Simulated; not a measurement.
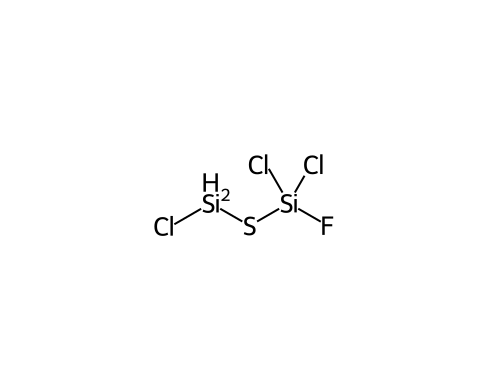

Figure made from data computed with an electronic-structure code.

### Transcribe the drawing into SMILES.

F[Si](Cl)(Cl)S[SiH2]Cl

### Give the formula, hydrogens included.

Cl3FH2SSi2.

### An optimisation with PBE0-D4/def2-TZVP gave a structure of which point group?

C1. Other conformers may differ.

The PBE0-D4/def2-TZVP relaxation behind this (9 atoms in its input) took 56 s on one NVIDIA H100 GPU, with 2 threads of AMD EPYC 7R13. The host and GPU were shared, and the program was a development build.
